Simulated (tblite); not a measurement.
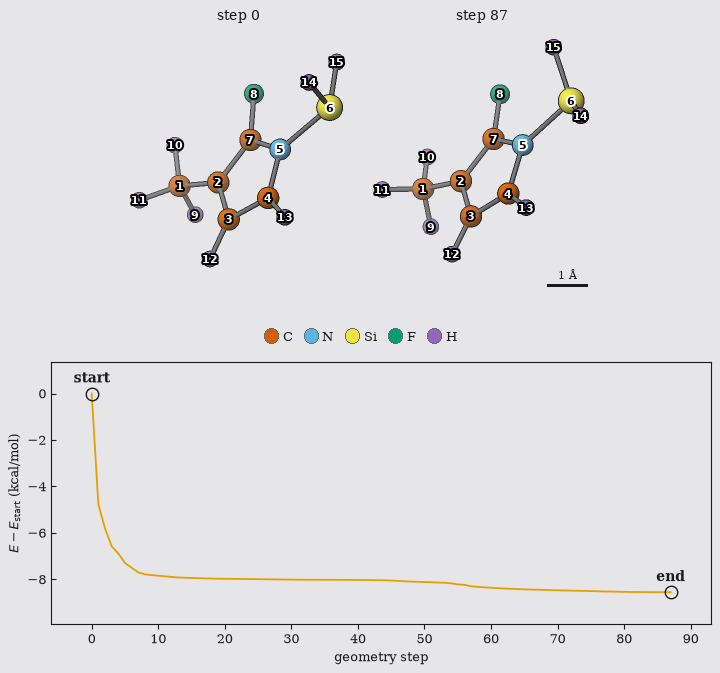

First and last geometry of a relaxation of C$_{5}$H$_{7}$FNSi (multiplicity 2), with the history of the run. The picture is a ball-and-stick view, seen from a free direction.

All numbers below come from tblite 0.8.0, GFN2-xTB geometry optimisation, gas phase. 

**What do the curves and the structures tell?**

It converged. The energy falls by 8.55 kcal/mol in 87 geometry steps. H14 moves most after the best rigid fit: 1.11 Å. By element the largest moves are H 1.11 Å, Si 0.25 Å, C 0.14 Å, N 0.11 Å, F 0.11 Å. Near-neighbour distances that change, for instance: Si6–H15 1.499 → 1.451 Å, C1–H10 1.132 → 1.087 Å, N5–Si6 1.796 → 1.751 Å, Si6–H14 1.494 → 1.454 Å. Among the angles between lasting bonds that change: H14–Si6–H15 104.4° → 119.1°, N5–C4–H13 126.8° → 120.1°, C3–C4–H13 124.7° → 130.2°. Among other motions, torsion angles change about N5–Si6 by about 50°.

Timing: the GFN2-xTB geometry optimisation behind this (15 atoms in its input) took 0.56 s of wall time on one thread of Arm Neoverse V1, with a peak memory of 0.17 GiB. The host was shared with other jobs.
